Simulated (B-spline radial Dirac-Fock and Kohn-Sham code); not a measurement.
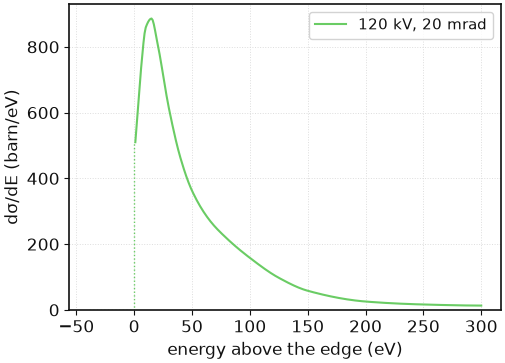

Energy-differential cross section of an inner-shell edge in electron energy loss, for the beam voltage and collection angle in the key. The figure is for neutral Bk, O5 (5d5/2) edge at 117.0 eV. Method: the first Born approximation on oscillator strengths in a Dirac–Hartree–Slater potential with a Latter tail, continuum alone (no white lines or fine structure) (computed with a radial B-spline solver).

Q: What partial cross section goes with a 100 eV window at 120 kV, 20 mrad?

A: 44200 barn.

Q: What shape has the edge at 120 kV, 20 mrad?

A: A delayed maximum about 15 eV above the edge; the outgoing f wave must pass a centrifugal barrier.
